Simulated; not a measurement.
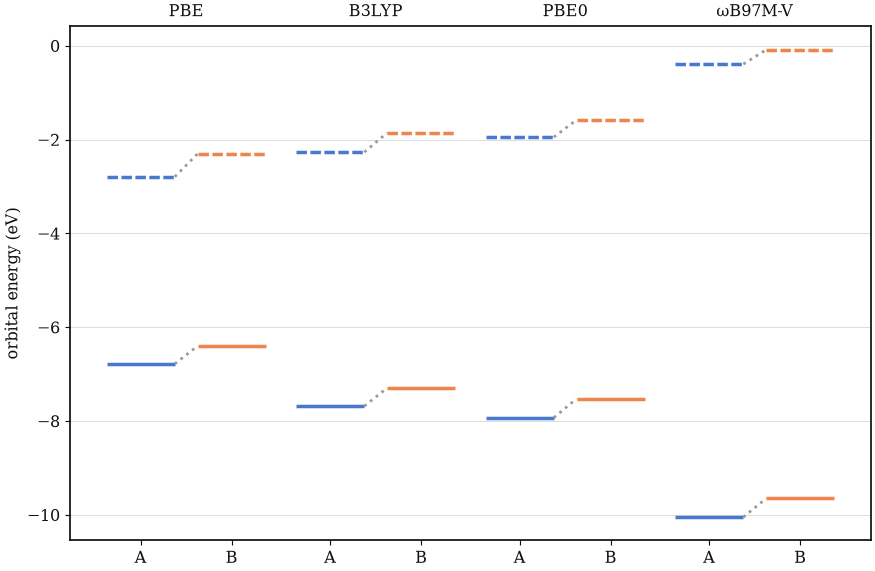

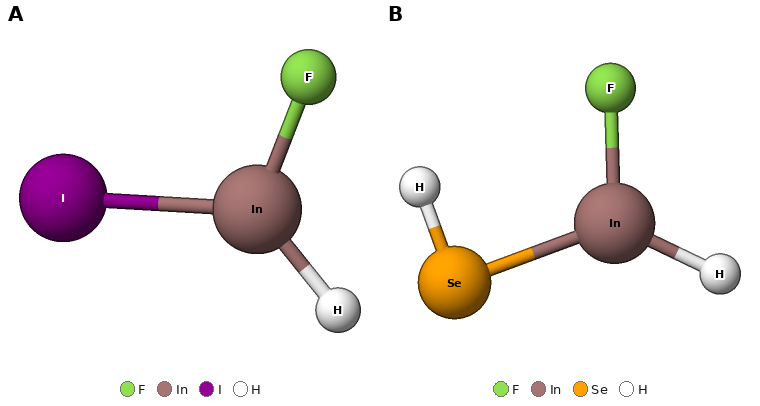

One change: A, InHIF (SMILES [F][InH][I]), becomes B, InH₂SeF (SMILES [F][InH][SeH]). I on In is replaced by SeH. HOMO (solid) and LUMO (dashed) computed in def2-TZVPP at PBE0-D4/def2-TZVP geometries, both minima by their frequencies, gas phase.

### What does the change do to HOMO and LUMO?

PBE: the HOMO rises by 0.38 eV, the LUMO rises by 0.49 eV, and the separation goes from 3.99 to 4.10 eV. B3LYP: the HOMO rises by 0.38 eV, the LUMO rises by 0.41 eV, and the separation goes from 5.41 to 5.44 eV. PBE0: the HOMO rises by 0.40 eV, the LUMO rises by 0.37 eV, and the separation goes from 5.98 to 5.94 eV. ωB97M-V: the HOMO rises by 0.40 eV, the LUMO rises by 0.30 eV, and the separation goes from 9.66 to 9.57 eV.

### Do the functionals agree on the effect?

They agree on the direction for both levels; the HOMO shift lies between 0.38 and 0.40 eV and the LUMO shift between 0.30 and 0.49 eV, while the separations themselves differ by up to 5.7 eV between functionals.

Note: core potentials past krypton; spin-orbit coupling is left out, and with In and I it can shift these values.
